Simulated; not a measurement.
# FePt2: further runs on a relaxed guess

Aim: for this structure of FePt2, compute bands, density of states and charges, tighten the relaxation and test it by its phonons.

Program: an electronic-structure code. Level of theory: DFT PBE, scalar-relativistic, plane waves, PAW. These are calculated values, not measurements.

1 further run of the same task is left out (it didn't finish). Runs told in other sessions of the task aren't counted.

## 1. The structure to begin with

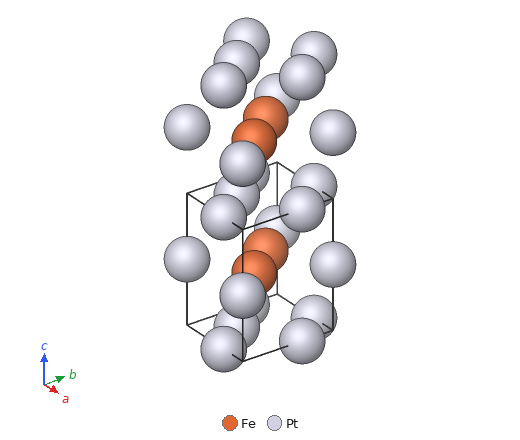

The starting structure, seen slightly off an axis (iron orange, platinum light grey). 1×1×2 cells are drawn. Atoms on the faces are drawn again on the opposite ones.

Coordinates:

```
Fe Pt
1.0
     4.78678    0.00000    0.00000
    -2.39339    4.14547    0.00000
     0.00000    0.00000    4.44557
Fe Pt
2 4
Cartesian
  2.3934 1.3818 2.2228
  0.0000 2.7636 2.2228
  3.1559 0.0000 0.0000
  0.8154 1.4124 0.0000
  -1.5779 2.7331 0.0000
  0.0000 0.0000 2.2228
```

It is the end of an earlier relaxation with the same method, from a generated guess; it is a trial structure. At a tolerance of 0.05 Å it has space group P-62m (No. 189); it has 14.70 Å³/atom, an uncorrected energy of -0.15 eV/atom over the elements.

## 2. Static run: bands, density of states and charges

File input.yaml:

```yaml
crystal:
  lattice:
    - [4.7867786133, 0.0, 0.0]
    - [-2.3933893066, 4.1454718814, 0.0]
    - [0.0, 0.0, 4.4455724736]
  atoms:
    - { symbol: Fe, position: [0.6666666667, 0.3333333333, 0.5], spin: 3.45 }
    - { symbol: Fe, position: [0.3333333333, 0.6666666667, 0.5], spin: 3.45 }
    - { symbol: Pt, position: [0.6592927785, 0.0, 0.0], spin: 0.42 }
    - { symbol: Pt, position: [0.3407072215, 0.3407072215, 0.0], spin: 0.42 }
    - { symbol: Pt, position: [0.0, 0.6592927785, 0.0], spin: 0.42 }
    - { symbol: Pt, position: [0.0, 0.0, 0.5], spin: 0.46 }
basis:
  ecutwfc: 420
kpoints:
  mp_grid: { grid: [12, 12, 8] }
  band_path:
    path:
      - [[0.0, 0.0, 0.0], [0.5, 0.0, 0.0], [0.33333333, 0.33333333, 0.0], [0.0, 0.0, 0.0], [0.0, 0.0, 0.5], [0.5, 0.0, 0.5], [0.33333333, 0.33333333, 0.5], [0.0, 0.0, 0.5]]
      - [[0.5, 0.0, 0.5], [0.5, 0.0, 0.0]]
      - [[0.33333333, 0.33333333, 0.5], [0.33333333, 0.33333333, 0.0]]
    npoints: 14
hamiltonian:
  xc: pbe
scf:
  occupations: { method: gaussian, width: 0.1 }
  n_extra_bands: 15
output:
  forces: true
  stress: true
  eigenvalues: true
  populations: true
  dos: { projected: true, de: 0.02, nscf_kmesh: { grid: [15, 15, 10] } }
  bader: true
  write_density: true
  write_potential: true
  elf: true
  volumetric_format: npy
magnetization:
  spin_polarized: true
checkpoint:
  read: start.run
  write: ck
  compress: false
  write_wavefunctions: false
  write_every: 100000
```

The run is started by

```bash
$ dft run input.yaml --threads 4 --pin off --max-ram 8192MiB --backend cpu --events-out ev --progress --plain --runs-dir out
```

What it wrote:

```text
Warning: the band count 67 (scf.n_extra_bands) hosts the net moment |M| = 8.6200 μB (N_el = 104) but caps the reachable moment at 2·n_bands − N_el = 30.0000 μB, below the 68 bands that the automatic rule leaves for it — a moment growing past the seed, or the majority channel's smearing tail, pins there with fewer empty majority states than that count leaves; raise or omit scf.n_extra_bands unless the cap is intended
Warning: checkpoint.read: spin seed differs: saved 1dfe041cd5df…, current 28e8772f1f2c…; the loaded state replaces the seed-built initial guess (but the starting_ns of a DFT+U solve that opens without the state's occupation matrices), so the run may converge into the producing seed's basin, or, where the symmetry group that follows from this deck's starting moments and starting_ns does not hold the saved magnetisation, lose that magnetisation at its first build. Where atoms have moved since the state was saved, this difference can also decide whether moments are moved with them. A self-consistent run of this deck without the state starts from its starting moments and, under a DFT+U term, its starting_ns
Warning: RAYON_NUM_THREADS=4 ignored (pool sized by the plan → 4); use --threads N
scf.n_extra_bands = 15 over 52 filled bands (N_el = 104.0): the run solves 67 bands
Engine: dft, x86_64-unknown-linux-gnu
Pseudopotentials: kind: paw
Pseudopotential: Fe, paw, valence charge 16, recommended cutoff 420 eV (normal), Fe.paw
Pseudopotential: Pt, paw, valence charge 18, recommended cutoff 420 eV (normal), Pt.paw
Functional definition: PBE
  parameter kappa = 0.804
  parameter beta = 0.06672455060314922
  exchange = pbe_x(kappa = kappa, mu = beta*pi^2/3)
  correlation = pbe_c(beta = beta)
Crystal: 6 atoms, lattice volume = 88.216 Å³
Basis set: ecut = 420 eV, 1701 PW (Γ), exchange–correlation on 64×64×60 points (8 copies of the dense FFT grid, shifted against one another)
Bands: 67, of which v1, the nominal top of the filled ones, is band 52 counted from 1 (51 counted from 0)
Symmetry: 12 space group operations
Space group: P-62m (ITA 189), of the structure as read, at distance tolerance 4.5e-5 Å
Magnetic group: BNS 189.221 (UNI 1451), of the structure as read, at distance tolerance 4.5e-5 Å
k-points: 95 of 1152 (time reversal used)
Non-local potential: Fe, projectors of the file, l = 0: 3, l = 1: 2, l = 2: 3, l = 3: 1
Non-local potential: Pt, projectors of the file, l = 0: 3, l = 1: 2, l = 2: 2, l = 3: 1
PAW form: soft (Blöchl's): semilocal exchange-correlation on the pseudo side does not see the compensation charge
PAW one-centre angular grid: Fe, 590 points (default); XC on 64 Gauss nodes
PAW one-centre angular grid: Pt, 590 points (default); XC on 64 Gauss nodes
Initial density: read from a saved state, or passed on in memory by an earlier SCF of this step, an earlier step, the calling program or the single point that the run made first
Starting moments: Σ|m| = 8.62 μB on 6 of 6 sites; this step starts from the density that it was given
Initial wavefunctions: pseudopotential atomic-orbital guess
Functional: x = pbe(κ = 0.804, μ = 0.2195149727645171), c = pbe(β = 0.06672455060314922)
iter 1 solved again at ethr=2.20e-8 eV; its pass at ethr=3.10e-3 eV (dr2=2.29e-5 eV) is discarded
SCF iter   1: F=—  HF=-59053.952808 eV  |F-HF|=—  |Δ(HF+E_count)|=         —  Δρ=7.97e-7 (↑4.78e-7 ↓7.97e-7)  dr2=1.14e-9  dr2_m=4.40e-11  M=7.668 μB ∫|m|=8.097 μB  β_m=0.30  ethr=2.20e-8  ⟨swp⟩=3.3  Hψ=77727  notcnv=0
eigensolver tolerance schedule: the retry pair's looser diagonalisation over-reported the residual by 19980.11 of it (diagonalisation noise at 0.17 of the residual, at the tolerance the schedule requests for it); recorded, not acted on — ethr = c·dr2/N_el stays at c = 1.0e-1
preconditioner: auto → Kerker (q_TF=auto, 2.804 Å⁻¹)  [metal: Δε(μ)=0.013 eV  Ē_g=8.716 eV  σ=0.100 eV  W_gap=0.07  n_scr=26 (ndim 8)  ℏωp=29.6 eV  f_vac=0.000  D(μ)=3.33/eV (n_scr^D=20)]
spin=Collinear: Kerker preconditioning applied to the charge; magnetization (m = ρ↑ − ρ↓) channel mixes plain (no charge-response kernel on spin).
SCF iter   2: F=-59053.952808 eV  HF=-59053.952808 eV  |F-HF|=2.76e-10  |Δ(HF+E_count)|=   3.96e-8  Δρ=3.40e-7 (↑3.10e-7 ↓3.40e-7)  dr2=2.78e-10  dr2_m=1.93e-12  M=7.668 μB ∫|m|=8.097 μB  ethr=1.10e-12  ⟨swp⟩=9.9  Hψ=72150  notcnv=0
SCF 1 converged in 2 iterations: F = -59053.952808 eV  dr2 = 2.78e-10
NSCF: frozen V_eff on 129 k-points
NSCF: frozen V_eff on 162 k-points
SCF converged after 2 iterations
Magnetization: 7.6684 μB (55.8342 up, 48.1658 down)
Absolute magnetization: 8.0982 μB (∫|ρ↑−ρ↓|, with the PAW one-centre terms)
Spin contamination: 0.2288 ħ² per cell (⟨S²⟩ above its minimum at these occupations)
Per-site moments (μB) at R_I (Å): [(3.1328066571256423, 1.124516252415806), (3.132806657125641, 1.1245162524158063), (0.3782483440265455, 1.124516252415806), (0.37824834402654484, 1.1245162524158065), (0.37824834402654506, 1.1245162524158063), (0.42122677954579724, 1.1372274871750774)]
Free energy (F): -59053.952808 eV
Harris-Foulkes:  -59053.952808 eV  (|F-HF|=2.76e-10)
Internal energy: -59053.936143 eV  (E = F + TS)
E sigma→0 (E₀):  -59053.944475 eV
Entropy (-TS):   -0.016666 eV (-2.778 meV/atom)
Fermi energy:    20.826036 eV
--- Per-component energies (eV) ---
  E_band       = -1071.189392
  E_kinetic    = 3239.197390
  E_local      = -10483.098649  (includes V_loc(G=0)·N_el)
  E_nonlocal   = 1245.471515
  E_hartree    = 4098.436869
  E_xc         = -1280.168111
  E_vxc        = -1511.246269  (∫ρ·V_xc dr)
  E_paw        = -40553.004285  (= ΣΔE_a)
  E_vpaw       = -1758.391508  (= ΣTr[D̂ρ^β])
  E_aug_tail   = 0.002528  (compensation charges beyond the density's cutoff)
  E_ewald      = -15320.773399
  E_smearing   = -0.016666  (= −TS)
  E_closure    = 0.000000  (closes the sum)
  Σ components = -59053.952808   (vs F -59053.952808, Δ=0.00e0)
--- Forces (eV/Å), atoms counted from 1 ---
  atom   1  Fe    -0.00000000     0.00000000    -0.00000000
  atom   2  Fe    -0.00000000    -0.00000000    -0.00000000
  atom   3  Pt     0.00001674    -0.00000000     0.00000000
  atom   4  Pt    -0.00000837    -0.00001450     0.00000000
  atom   5  Pt    -0.00000837     0.00001450     0.00000000
  atom   6  Pt     0.00000000     0.00000000     0.00000000
  max |Σ_I F_I| component: 1.07e-16 eV/Å
--- Stress (GPa, compression-positive) ---
        0.021352      -0.000000       0.000000
       -0.000000       0.021352       0.000000
        0.000000       0.000000      -0.000711
  P = ⅓ Tr σ = 0.0140 GPa (0.140 kbar)
--- Band table (eV; the first three rows and the last of 190) ---
  k-point 0 ↑: bands = ["-77.8972", "-77.8699", "-77.8699", "-77.6381", "-68.2752", "-68.2646", "-34.3948", "-34.3773", "-34.2952", "-34.2952", "-34.2431", "-34.2431", "-32.2664", "-32.2394", "-32.2394", "-32.2057", "-32.1876", "-32.0637", "-32.0637", "-31.9733", "-31.9733", "-31.8633", "-31.8633", "-31.8577", "11.0681", "14.0865", "15.1541", "15.1541", "15.4698", "15.7441", "15.7441", "15.9519", "16.4032", "16.4032", "16.5105", "16.8367", "17.1040", "17.1040", "17.3647", "17.3647", "17.3690", "17.8500", "17.8500", "18.1393", "18.1393", "18.2606", "18.2606", "19.1345", "19.6417", "19.6417", "19.7644", "19.7644", "19.8018", "20.1056", "20.1056", "20.3470", "24.1743", "24.1743", "24.9043", "25.0369", "25.3766", "25.3766", "26.7068", "31.8651", "31.8651", "32.1515", "32.1515"]
  k-point 1 ↑: bands = ["-77.8971", "-77.8699", "-77.8699", "-77.6381", "-68.2752", "-68.2646", "-34.3940", "-34.3778", "-34.2953", "-34.2953", "-34.2431", "-34.2431", "-32.2658", "-32.2389", "-32.2389", "-32.2213", "-32.1684", "-32.0681", "-32.0681", "-31.9725", "-31.9725", "-31.8625", "-31.8601", "-31.8601", "11.2100", "14.1010", "15.2072", "15.2072", "15.4486", "15.8020", "15.8020", "15.8712", "16.3804", "16.3804", "16.5626", "16.8113", "17.0476", "17.0476", "17.3182", "17.3598", "17.3598", "17.7924", "17.7924", "18.2361", "18.2361", "18.2642", "18.2642", "19.1566", "19.4775", "19.4775", "19.6105", "19.8156", "19.8156", "19.8966", "20.0322", "20.0322", "24.2999", "24.2999", "25.1938", "25.2753", "25.6302", "25.6302", "27.4146", "30.4027", "30.4027", "31.5061", "31.5061"]
  k-point 2 ↑: bands = ["-77.8970", "-77.8699", "-77.8699", "-77.6383", "-68.2752", "-68.2646", "-34.3921", "-34.3790", "-34.2958", "-34.2958", "-34.2432", "-34.2432", "-32.2642", "-32.2373", "-32.2373", "-32.2368", "-32.1440", "-32.0782", "-32.0782", "-31.9708", "-31.9708", "-31.8743", "-31.8525", "-31.8525", "11.6106", "14.1112", "15.3564", "15.3564", "15.3905", "15.7140", "15.9482", "15.9482", "16.3131", "16.3131", "16.6551", "16.7626", "16.9603", "16.9603", "17.1703", "17.3257", "17.3257", "17.6864", "17.6864", "18.1791", "18.1791", "18.3992", "18.5216", "18.5216", "19.0737", "19.0737", "19.2032", "19.8189", "19.8189", "19.9407", "19.9962", "19.9962", "24.6275", "24.6275", "25.6460", "25.9190", "26.2920", "26.2920", "28.7915", "28.7915", "29.2255", "30.5147", "30.6267"]
  k-point 94 ↓: bands = ["-77.6502", "-77.6502", "-77.6462", "-77.3767", "-64.6858", "-64.6858", "-32.0008", "-31.9968", "-31.9968", "-31.8211", "-31.8211", "-31.7888", "-31.7657", "-31.7657", "-31.7647", "-31.5864", "-31.5259", "-31.5259", "-30.8264", "-30.8264", "-30.8201", "-30.7812", "-30.7812", "-30.7511", "14.3387", "14.3387", "14.5970", "14.7593", "15.0606", "15.0606", "16.0609", "16.0609", "16.9733", "17.0880", "17.4041", "17.4041", "18.0601", "18.0601", "18.3202", "18.8476", "18.8554", "18.8554", "19.5721", "19.5721", "19.5843", "19.6549", "19.7841", "19.7841", "20.7009", "20.7009", "21.6023", "21.6187", "21.6752", "21.6752", "21.9855", "21.9855", "22.0437", "22.1697", "22.1697", "22.2354", "30.2948", "31.1799", "31.2542", "31.2542", "31.4499", "31.4499", "35.5564"]
--- Löwdin populations: 6 sites ---
  site symbol       q [e]    m [muB]
     0     Fe     15.5100     3.1290
     1     Fe     15.5100     3.1290
     2     Pt     17.9565     0.3992
     3     Pt     17.9565     0.3992
     4     Pt     17.9565     0.3992
     5     Pt     18.0405     0.4224
  spilling = 0.010289 (of n_electrons = 104.000000)
--- Bader charges: 6 sites ---
  site symbol  charge [e]  shift [e]    m [muB]
     0     Fe      0.7139     0.0009     3.1430
     1     Fe      0.7139     0.0009     3.1430
     2     Pt     -0.3213     0.0005     0.3424
     3     Pt     -0.3213     0.0005     0.3424
     4     Pt     -0.3213     0.0005     0.3424
     5     Pt     -0.4641     0.0001     0.3554
  estimated error of the sums over rays = 3.2e-4 e
```

Wall time 2.8 min (4 threads of Intel Xeon at 2.50GHz (Skylake/Cascade Lake), shared host); peak memory 1.1 GiB.

start.run is the saved state of the run that this one goes on from.

Per atom:

```
atom  moment in the atom's sphere (μB)  Löwdin electrons  Bader charge (e)  Bader volume (Å³)
 Fe1                              3.13             15.51             +0.71               10.6
 Fe2                              3.13             15.51             +0.71               10.6
 Pt3                              0.38             17.96             -0.32               16.5
 Pt4                              0.38             17.96             -0.32               16.5
 Pt5                              0.38             17.96             -0.32               16.5
 Pt6                              0.42             18.04             -0.46               17.5
```

The Löwdin counts miss 1.07 of the 104 electrons, which the atomic orbitals do not span, so they are no charges.

bands.tsv at the labelled points (eV, zero at the Fermi level; the bands nearest the Fermi level):

```
point  band 55 up  band 47 dn  band 56 up  band 48 dn  band 49 dn  band 50 dn  band 51 dn  band 52 dn
    Γ       -0.72       -0.24       -0.48       -0.24        0.41        0.58        0.58        0.62
    M       -0.50       -0.56       -0.03       -0.37       -0.22        0.25        0.46        0.88
    K       -0.97       -0.79       -0.52       -0.67        0.05        0.34        0.34        0.84
    Γ       -0.72       -0.24       -0.48       -0.24        0.41        0.58        0.58        0.62
    A       -0.77       -0.50       -0.77       -0.50        0.23        0.23        0.47        0.47
    L       -0.35       -0.55       -0.24       -0.12        0.18        0.33        0.67        0.78
    H       -0.78       -1.04       -0.17       -1.04       -0.12       -0.12        0.78        0.79
    A       -0.77       -0.50       -0.77       -0.50        0.23        0.23        0.47        0.47
    L       -0.35       -0.55       -0.24       -0.12        0.18        0.33        0.67        0.78
    M       -0.50       -0.56       -0.03       -0.37       -0.22        0.25        0.46        0.88
    H       -0.78       -1.04       -0.17       -1.04       -0.12       -0.12        0.78        0.79
    K       -0.97       -0.79       -0.52       -0.67        0.05        0.34        0.34        0.84
```

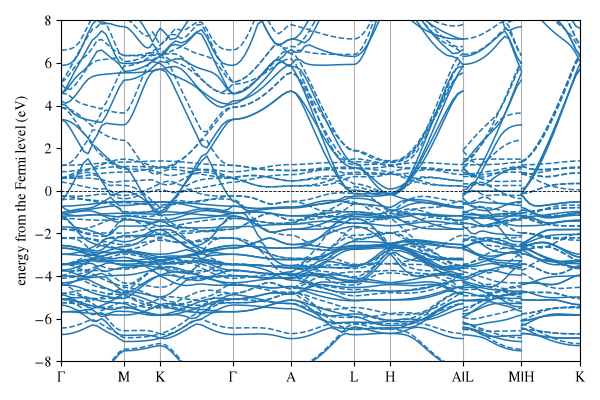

Bands along the path. Spin down is dashed. Deeper bands lie below the window drawn.

Counts of states by energy window (eV from the Fermi level), total and by projection:

```csv
from,to,total,Fe 3d,Pt 6s,Pt 5d
-8,-7,0.94,0.02,0.64,0.14
-7,-6,4.11,0.25,1.00,2.45
-6,-5,7.63,0.75,0.53,5.88
-5,-4,7.83,1.25,0.34,6.00
-4,-3,10.40,2.89,0.30,6.83
-3,-2,9.30,3.34,0.24,5.39
-2,-1,8.40,2.56,0.19,5.32
-1,0,6.59,2.23,0.22,3.72
0,1,6.05,3.20,0.29,2.13
1,2,4.38,2.57,0.35,0.94
2,3,1.82,0.38,0.39,0.33
3,4,1.62,0.17,0.41,0.21
4,5,1.29,0.09,0.29,0.11
5,6,0.89,0.04,0.21,0.05
```

A further 49 or so states lie below the table's range.

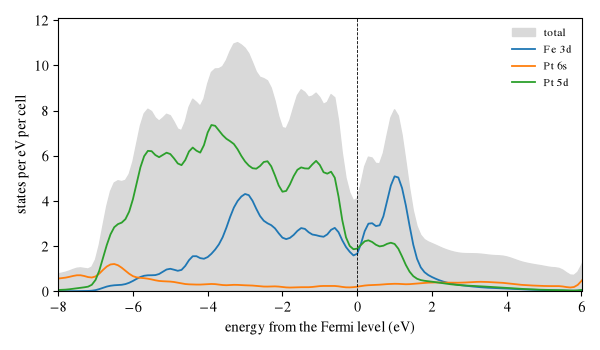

Total and projected density of states, smoothed over about 0.40 eV.

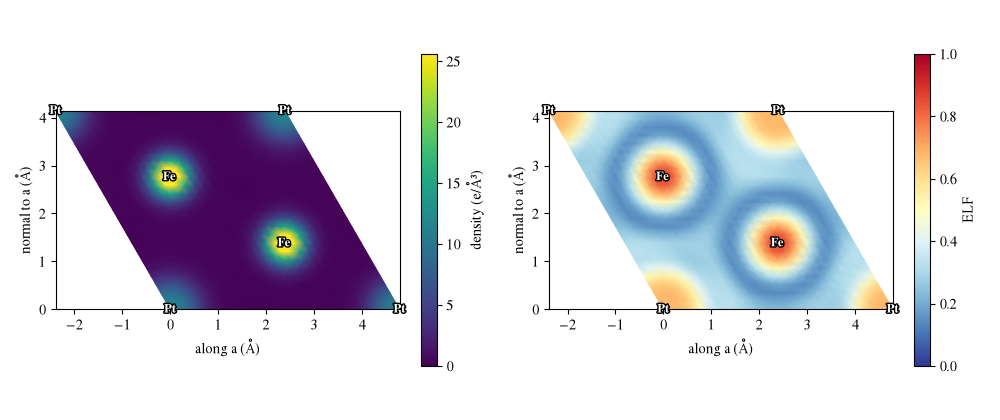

Density (left) and ELF (right) in a lattice plane of the grid's cell (edges 4.79 and 4.79 Å, at 0.500 of the third edge), which holds Fe and Pt. Only atoms in the plane are labelled; the density scale stops at 25.59 e/Å³. Both are smooth fields of the valence electrons: close to the nuclei they are not physical.

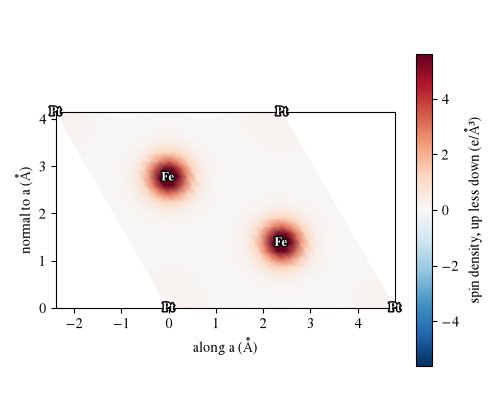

Spin density in a lattice plane of the grid's cell (edges 4.79 and 4.79 Å, at 0.500 of the third edge), which holds Fe and Pt.

(Continued in part 2 of 3.)
